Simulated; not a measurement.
SiH₄BrCl: several calculations on one system

### Relaxation

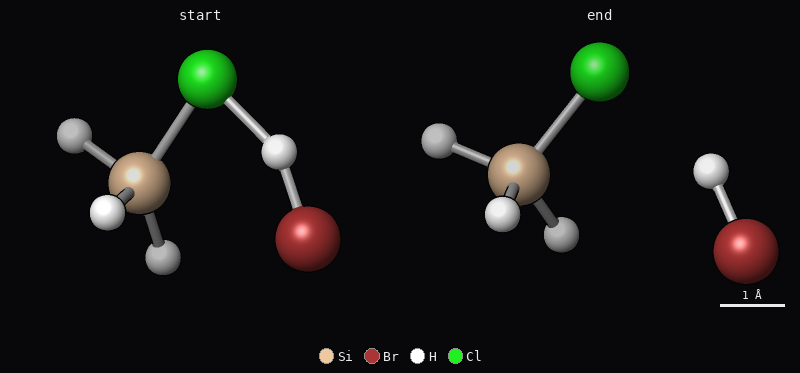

The structure of SiH₄BrCl (started from a transition state, displaced along its imaginary mode) before (left) and after (right) a relaxation, at one scale.

The picture is a ball-and-stick view, seen at a tilt.

All numbers below come from RKS PBE0-D4/def2-TZVP. Set-up: force threshold 0.005 eV/Å; at most 200 steps.

### What changed between the two?

Over 17 geometry steps the energy falls by 26.1 kcal/mol. Largest force component: 2.8 eV/Å at the start, 0.0031 eV/Å at the end. The forces were under the threshold at step 7 (counted from 0), but the run went on from there. The atom that moves furthest after the best rigid fit is the Br atom (0.82 Å). Largest moves by element: Br 0.82 Å, H 0.61 Å, Cl 0.41 Å, Si 0.37 Å. Some distances before and after: Br–Si 2.952 → 4.095 Å, Br–Cl 2.990 → 3.864 Å, Cl–H 1.647 → 2.517 Å, Cl–Si 2.020 → 2.067 Å. Bonds break, among them: Cl–H (1.65 → 2.52 Å). Among the angles between lasting bonds that change: H–Si–Cl 130.6° → 108.0°, H–Si–Cl 95.9° → 107.4°, H–Si–Cl 100.8° → 108.0°. Cost: 37 s on 4 threads of Arm Neoverse V1, on a shared host.

### Relaxation

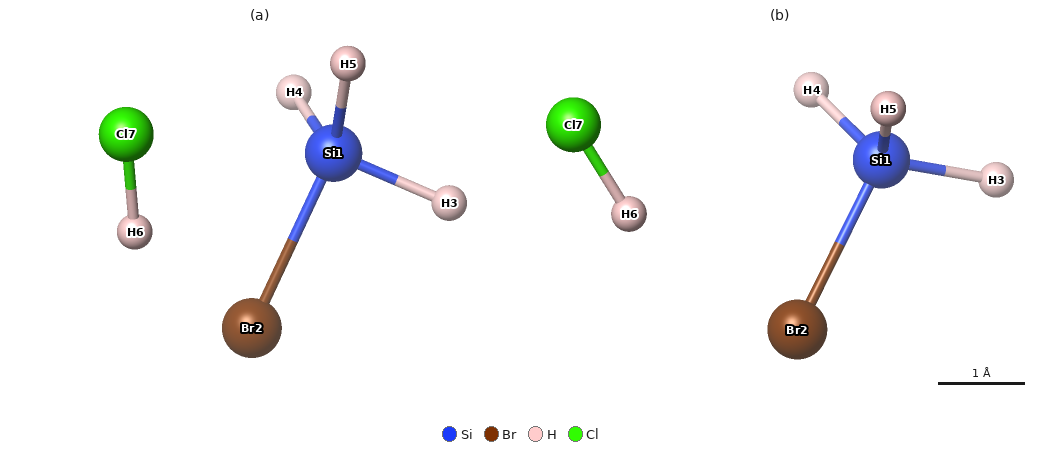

The structure of SiH$_{4}$BrCl (started from a transition state, displaced along its imaginary mode) before (left) and after (right) a relaxation, at one scale.

A ball-and-stick model, seen from a free direction.

Theory: RKS PBE0-D4/def2-TZVP. Set-up: force threshold 0.005 eV/Å; at most 200 steps.

**Summarise the run.**

After 19 accepted moves (21 points after the start) the energy has fallen by 20.2 kcal/mol. The largest force component goes from 1.2 to 0.0049 eV/Å. The line search rejected the trial steps at points 6, 15 of the run, counted from 0. The forces were under the threshold at step 10 (counted from 0), but the run went on from there. The largest move after the best rigid fit is that of Cl7, 0.87 Å. By element the largest moves are Cl 0.87 Å, H 0.73 Å, Br 0.47 Å, Si 0.36 Å. Among the contacts that change: Si1–Cl7 2.863 → 3.939 Å, Br2–Cl7 3.235 → 3.795 Å, Br2–H6 2.112 → 2.575 Å, Si1–H5 1.542 → 1.478 Å. Among the angles between lasting bonds that change: Br2–Si1–H5 138.3° → 107.8°, Br2–Si1–H3 91.3° → 107.1°, H3–Si1–H5 102.2° → 111.2°.

### Reaction

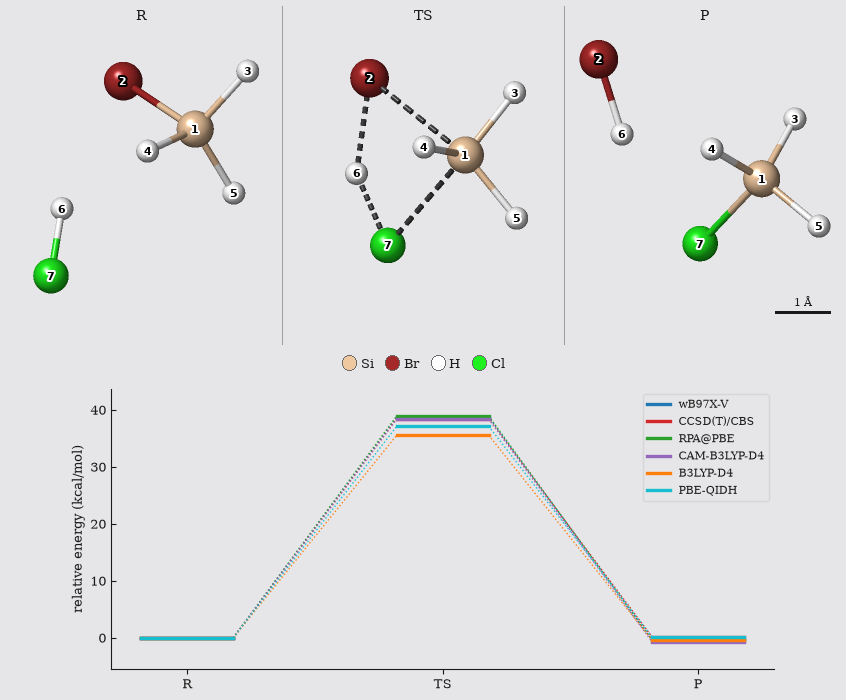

A reaction step of SiH4BrCl, with its energy diagram. A ball-and-stick model, seen at a tilt. Dashed sticks mark bonds that form or break.

Stationary points at PBE0-D4/def2-TZVP, single-point energies with wB97X-V, CCSD(T)/CBS, RPA@PBE, CAM-B3LYP-D4, B3LYP-D4, PBE-QIDH (def2-TZVPP where no basis is named). The energies are electronic, without zero-point or thermal terms, and both ends are the minima reached downhill from the saddle, with any fragments still in contact. CCSD(T)/CBS stands for a frozen-core estimate: MP2 correlation extrapolated from def2-TZVPP and def2-QZVPP, CCSD(T) minus MP2 from the smaller set.

Question: Describe the step and its energetics.

Answer: Counted by bonded pieces, R holds HCl + SiH₃Br and P holds HBr + SiH₃Cl. From R over the saddle to P, bonds form: Si1–Cl7 (3.94 → 2.44 → 2.07 Å), Br2–H6 (2.58 → 1.75 → 1.43 Å). Bonds break: Si1–Br2 (2.24 → 2.62 → 4.10 Å), H6–Cl7 (1.29 → 1.48 → 2.52 Å). The saddle has one imaginary mode, 488i cm⁻¹. With wB97X-V the barrier is 38.8 kcal/mol from R and 39.1 kcal/mol from P, and P lies 0.3 kcal/mol below R.

| level | barrier from R (kcal/mol) | barrier from P (kcal/mol) | P less R (kcal/mol) |
| --- | --- | --- | --- |
| wB97X-V | 38.8 | 39.1 | −0.3 |
| CCSD(T)/CBS | 38.5 | 38.3 | 0.1 |
| RPA@PBE | 39.0 | 39.4 | −0.4 |
| CAM-B3LYP-D4 | 38.4 | 39.1 | −0.7 |
| B3LYP-D4 | 35.6 | 36.0 | −0.4 |
| PBE-QIDH | 37.1 | 37.0 | 0.2 |

Against CCSD(T)/CBS, CAM-B3LYP-D4 comes closest on the barrier from R (−0.1 kcal/mol) and B3LYP-D4 misses most (−2.9 kcal/mol).

Limits of the set-up: the start holds two separate molecules, 2.6 Å apart at their closest, whose relative position is a soft coordinate.
